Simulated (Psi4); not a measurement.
## Property calculation of SiPH3Cl (part 1 of 2)

The run: property calculation of SiPH3Cl, multiplicity 2, SMILES P[SiH]Cl. Method and program: wB97M-D3(BJ)/aug-cc-pVDZ, UKS, DKH3 (Psi4 1.11).

The geometry comes from this level: GFN2-xTB.

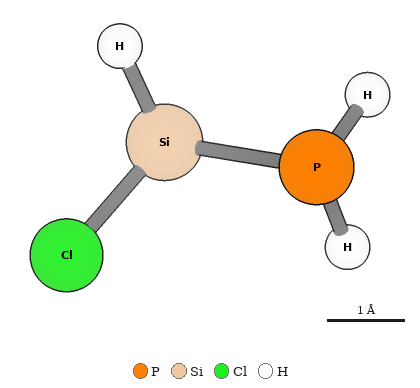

*The structure (ball-and-stick view, seen on its broad side).*

Key numbers

| quantity | value |
| --- | --- |
| outcome | converged |
| total energy | −1095.428058 hartree |
| dispersion energy | −0.007001 hartree |
| basis functions | 108 |
| ⟨S²⟩ | 0.753 |
| dipole moment | 1.53 D |
| hardware | 1 thread of Intel Xeon (Granite Rapids), 12 GiB of memory available, shared host |
| wall time | 48 s |
| peak memory | 0.85 GiB |

Settings noted for this run: e_convergence set to 1e-05.

Input (input.json)
```
{
 "schema_name": "qcschema_input",
 "schema_version": 1,
 "molecule": {
  "schema_name": "qcschema_molecule",
  "schema_version": 2,
  "symbols": ["P", "Si", "Cl", "H", "H", "H"],
  "geometry": [-0.78635283, 0.64175099, -2.17197562, 0.68581941, -0.24955723, 1.69304343, 2.74588544, -3.48769743, 1.55052029, -2.67362232, -1.17559862, -2.18584621, -2.41832032, 2.5205545, -1.36455234, 2.44655282, 1.7505478, 2.47881045],
  "molecular_charge": 0,
  "molecular_multiplicity": 2,
  "fix_symmetry": "c1"
 },
 "driver": "energy",
 "model": {
  "method": "wb97m-d3bj",
  "basis": "aug-cc-pVDZ"
 },
 "keywords": {
  "reference": "uks",
  "scf_type": "pk",
  "e_convergence": 1e-05,
  "relativistic": "dkh",
  "dkh_order": 3,
  "scf_properties": ["MAYER_INDICES", "ESP_AT_NUCLEI", "NO_OCCUPATIONS", "MBIS_CHARGES", "WIBERG_LOWDIN_INDICES"]
 }
}
```

Launch command:
```bash
psi4 --qcschema input.json -n 1 --memory 1600MB
```

Output
```
Psi4 1.11 release

Relativistic analytic gradients are not implemented yet, re-routing to finite differences.

   => Loading Basis Set <=

    Name: AUG-CC-PVDZ
    Role: ORBITAL
    Keyword: BASIS

   => WB97M-D3BJ: Empirical Dispersion <=

        s6 =       1.000000
        s8 =       0.390800
        a1 =       0.566000
        a2 =       3.128000

         ---------------------------------------------------------
                                   SCF
                              UKS Reference
                        1 Threads,   1525 MiB Core
         ---------------------------------------------------------

  ==> Geometry <==

    Molecular point group: c1
    Full point group: C1

    Geometry (in Bohr), charge = 0, multiplicity = 2:

       Center              X                  Y                   Z               Mass
    ------------   -----------------  -----------------  -----------------  -----------------
         P           -1.696012860746     1.734614173209    -2.514773268507    30.973761998420
         SI          -0.223840620746     0.843305953209     1.350245781493    27.976926534650
         CL           1.836225409254    -2.394834246791     1.207722641493    34.968852682000
         H           -3.583282350746    -0.082735436791    -2.528643858507     1.007825032230
         H           -3.327980350746     3.613417683209    -1.707349988507     1.007825032230
         H            1.536892789254     2.843410983209     2.136012801493     1.007825032230

  Running in c1 symmetry.

  Rotational constants: A =      0.45672  B =      0.07910  C =      0.06915 [cm^-1]
  Rotational constants: A =  13692.23814  B =   2371.33736  C =   2073.06763 [MHz]
  Nuclear repulsion =  183.010125400386983

  Charge       = 0
  Multiplicity = 2
  Electrons    = 49
  Nalpha       = 25
  Nbeta        = 24

  ==> Algorithm <==

  SCF Algorithm Type is PK.
  DIIS enabled.
  MOM disabled.
  Fractional occupation disabled.
  Guess Type is SAD.
  Energy threshold   = 1.00e-05
  Density threshold  = 1.00e-06
  Integral threshold = 1.00e-12

  ==> Primary Basis <==

  Basis Set: AUG-CC-PVDZ
    Blend: AUG-CC-PVDZ
    Number of shells: 48
    Number of basis functions: 108
    Number of Cartesian functions: 114
    Spherical Harmonics?: true
    Max angular momentum: 2

  ==> DFT Potential <==

   => LibXC <=

    Version 7.1.2

   => Composite Functional: WB97M-D3BJ <=

    wB97M-V with D3(BJ) instead of VV10 dispersion

    Deriv               =              1
    GGA                 =           TRUE
    Meta                =           TRUE

    Exchange Hybrid     =           TRUE
    MP2 Hybrid          =          FALSE

   => Exchange-Correlation Functionals <=

    1.0000   wB97M-V exchange-correlation functional

   => Exact (HF) Exchange <=

    0.8500            HF,LR [omega = 0.3000]
    0.1500               HF

   => LibXC Density Thresholds  <==

    XC_HYB_MGGA_XC_WB97M_V:  1.00E-13

   => Molecular Quadrature <=

    Radial Scheme          =       TREUTLER
    Pruning Scheme         =           NONE
    Nuclear Scheme         =       TREUTLER

    Blocking Scheme        =         OCTREE
    BS radius alpha        =              1
    Pruning alpha          =              1
    Radial Points          =             75
    Spherical Points       =            302
    Total Points           =         132093
    Total Blocks           =           1049
    Max Points             =            256
    Max Functions          =            108
    Weights Tolerance      =       1.00E-15

   => Loading Basis Set <=

    Name: (AUG-CC-PVDZ AUX)
    Role: DECON
    Keyword: BASIS_RELATIVISTIC

  ==> Integral Setup <==

  Using in-core PK algorithm.
   Calculation information:
      Number of atoms:                   6
      Number of AO shells:              48
      Number of primitives:            180
      Number of atomic orbitals:       114
      Number of basis functions:       108

      Integral cutoff                 1.00e-12
      Number of threads:                 1

  Performing in-core PK
  Using 51976323 doubles for integral storage.
  We computed 685191 shell quartets total.
  Whereas there are 692076 unique shell quartets.

  Computing range-separated integrals for PK
  We computed 685191 wK shell quartets total.
  Whereas there are 692076 wK unique shell quartets.

  ==> DiskJK: Disk-Based J/K Matrices <==

    J tasked:                  Yes
    K tasked:                  Yes
    wK tasked:                 Yes
    Omega:               3.000E-01
    Memory [MiB]:             1037
    Schwarz Cutoff:          1E-12

  Cached 10.0% of DFT collocation blocks in 0.097 [GiB].

    Computing 3-order Douglas-Kroll-Hess integrals.
    Adding Douglas-Kroll-Hess corrections to the potential integrals.
  Minimum eigenvalue in the overlap matrix is 3.3421396572E-04.
  Reciprocal condition number of the overlap matrix is 4.1418546028E-05.
    Using symmetric orthogonalization.

  ==> Pre-Iterations <==

  SCF Guess: Superposition of Atomic Densities via on-the-fly atomic UHF (no occupation information).

   -------------------------
    Irrep   Nso     Nmo
   -------------------------
     A        108     108
   -------------------------
    Total     108     108
   -------------------------

  ==> Iterations <==

                        Total Energy        Delta E     RMS |[F,P]|

   @UKS iter SAD: -1095.11508263921678   -1.09512e+03   0.00000e+00
   @UKS iter   1: -1095.38657336557003   -2.71491e-01   2.16095e-03 DIIS/ADIIS
   @UKS iter   2: -1095.41961388574668   -3.30405e-02   1.01908e-03 DIIS/ADIIS
   @UKS iter   3: -1095.42730348027703   -7.68959e-03   1.84468e-04 DIIS/ADIIS
   @UKS iter   4: -1095.42792258661962   -6.19106e-04   7.05809e-05 DIIS
   @UKS iter   5: -1095.42803479045847   -1.12204e-04   2.59220e-05 DIIS
   @UKS iter   6: -1095.42805293934248   -1.81489e-05   9.88019e-06 DIIS
   @UKS iter   7: -1095.42805698680104   -4.04746e-06   3.79751e-06 DIIS
   @UKS iter   8: -1095.42805757378483   -5.86984e-07   1.42378e-06 DIIS
   @UKS iter   9: -1095.42805766798483   -9.42000e-08   5.00536e-07 DIIS
  Energy and wave function converged.

  ==> Post-Iterations <==

   Electrons on quadrature grid:
      Nalpha   =   25.0000013030 ; deviation = 1.303e-06
      Nbeta    =   24.0000031209 ; deviation = 3.121e-06
      Ntotal   =   49.0000044239 ; deviation = 4.424e-06

   @Spin Contamination Metric:   2.563601318E-03
   @S^2 Expected:                7.500000000E-01
   @S^2 Observed:                7.525636013E-01
   @S   Expected:                5.000000000E-01
   @S   Observed:                5.000000000E-01

    Orbital Energies [Eh]
    ---------------------

    Alpha Occupied:

       1A   -102.272024     2A    -77.637760     3A    -66.658855
       4A     -9.723306     5A     -7.374789     6A     -7.369863
       7A     -7.368825     8A     -6.781485     9A     -5.527634
      10A     -4.864032    11A     -4.863759    12A     -4.861406
      13A     -3.822629    14A     -3.820038    15A     -3.816998
      16A     -0.970249    17A     -0.789653    18A     -0.637350
      19A     -0.519183    20A     -0.486190    21A     -0.475004
      22A     -0.457845    23A     -0.417317    24A     -0.394096
      25A     -0.288522

    Alpha Virtual:

      26A      0.011454    27A      0.023682    28A      0.026283
      29A      0.039842    30A      0.048297    31A      0.057578
      32A      0.067415    33A      0.078717    34A      0.080638
      35A      0.089542    36A      0.107188    37A      0.113068
      38A      0.122912    39A      0.131062    40A      0.133370
      41A      0.143524    42A      0.154483    43A      0.169264
      44A      0.183486    45A      0.213813    46A      0.227323
      47A      0.239236    48A      0.251906    49A      0.284406
      50A      0.306312    51A      0.314680    52A      0.321634
      53A      0.338138    54A      0.344851    55A      0.354223
      56A      0.378673    57A      0.400651    58A      0.417814
      59A      0.429755    60A      0.436107    61A      0.448579
      62A      0.457271    63A      0.479412    64A      0.494079
      65A      0.498457    66A      0.511730    67A      0.517412
      68A      0.537350    69A      0.549206    70A      0.573433
      71A      0.614571    72A      0.633923    73A      0.646231
      74A      0.672245    75A      0.675651    76A      0.741308
      77A      0.769389    78A      0.777618    79A      0.803496
      80A      0.824050    81A      0.861754    82A      0.866525
      83A      0.880157    84A      0.891355    85A      0.909641
      86A      0.931421    87A      0.976879    88A      1.014510
      89A      1.054713    90A      1.116246    91A      1.123350
      92A      1.180675    93A      1.280310    94A      1.286619
      95A      1.319671    96A      1.332005    97A      1.346768
      98A      1.415054    99A      1.569925   100A      1.626220
     101A      1.740772   102A      1.757130   103A      1.797724
     104A      1.824637   105A      1.854836   106A      2.039704
     107A      2.146257   108A      2.151256

    Beta Occupied:

       1A   -102.271372     2A    -77.637082     3A    -66.655932
       4A     -9.722672     5A     -7.373870     6A     -7.368461
       7A     -7.368097     8A     -6.780746     9A     -5.524060
      10A     -4.863555    11A     -4.862457    12A     -4.859573
      13A     -3.817822    14A     -3.815052    15A     -3.812775
      16A     -0.966291    17A     -0.784991    18A     -0.620398
      19A     -0.515030    20A     -0.478668    21A     -0.470801
      22A     -0.446646    23A     -0.413029    24A     -0.373951

    Beta Virtual:

      25A     -0.049614    26A      0.012073    27A      0.023014
      28A      0.026815    29A      0.039120    30A      0.049085
      31A      0.056596    32A      0.068380    33A      0.079110
      34A      0.082568    35A      0.096360    36A      0.110734
      37A      0.117091    38A      0.123147    39A      0.131604
      40A      0.137240    41A      0.149024    42A      0.154512
      43A      0.173529    44A      0.185498    45A      0.222214
      46A      0.230062    47A      0.240312    48A      0.256794
      49A      0.289336    50A      0.308136    51A      0.318546
      52A      0.322063    53A      0.339436    54A      0.346133
      55A      0.354132    56A      0.379979    57A      0.401712
      58A      0.420700    59A      0.434767    60A      0.437532
      61A      0.450631    62A      0.458100    63A      0.482220
      64A      0.496647    65A      0.500859    66A      0.512951
      67A      0.519703    68A      0.544203    69A      0.553735
      70A      0.575077    71A      0.627198    72A      0.648917
      73A      0.655221    74A      0.686852    75A      0.688607
      76A      0.746236    77A      0.773526    78A      0.784671
      79A      0.811731    80A      0.834104    81A      0.867691
      82A      0.871473    83A      0.881818    84A      0.899150
      85A      0.913466    86A      0.937115    87A      0.982010
      88A      1.017726    89A      1.057501    90A      1.124272
      91A      1.133676    92A      1.191566    93A      1.282628
      94A      1.288856    95A      1.322610    96A      1.334537
      97A      1.349409    98A      1.416350    99A      1.573098
     100A      1.627987   101A      1.744861   102A      1.772241
     103A      1.810783   104A      1.826935   105A      1.856815
     106A      2.056397   107A      2.148701   108A      2.154824

    Final Occupation by Irrep:
              A
    DOCC [    24 ]
    SOCC [     1 ]
    NA   [    25 ]
    NB   [    24 ]

  @UKS Final Energy: -1095.42805766798483

   => Energetics <=
```
